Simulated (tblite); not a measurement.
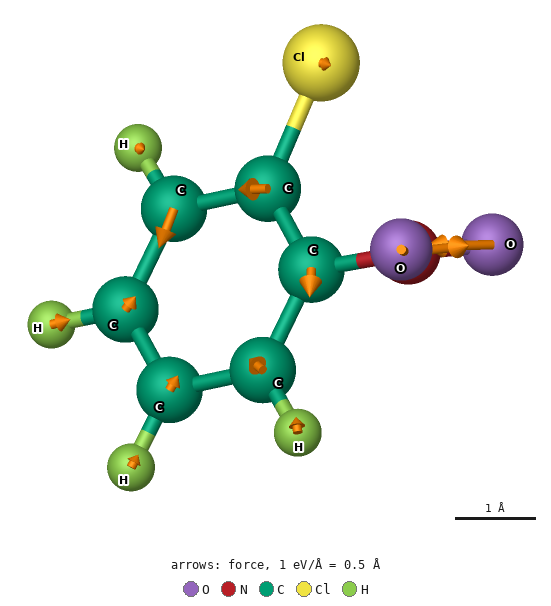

Starting geometry of C$_{6}$H$_{4}$ClNO$_{2}$ with the computed forces as orange arrows. A ball-and-stick model, seen at a tilt.

Level of theory: GFN2-xTB geometry optimisation, gas phase (tblite). 

> What follows when this structure is relaxed?

It isn't relaxed: the largest force vector, on an O atom, is 2.93 eV/Å. The final displacements have little in common with the starting forces (cosine between the two patterns 0.29). An O atom moves most after the best rigid fit: 0.79 Å. By element the largest moves are O 0.79 Å, Cl 0.16 Å, H 0.15 Å, C 0.08 Å, N 0.03 Å. Near-neighbour distances that change, for instance: N–O 1.258 → 1.212 Å, N–O 1.235 → 1.208 Å, C–C 1.406 → 1.382 Å, C–C 1.384 → 1.397 Å. Bond angles that change, for instance: C–C–H 121.2° → 118.1°, N–C–C 120.5° → 122.8°, C–C–H 120.9° → 118.8°. Among other motions, torsion angles change about C–N by about 45°. Over 53 geometry steps the energy falls by 0.256 eV.
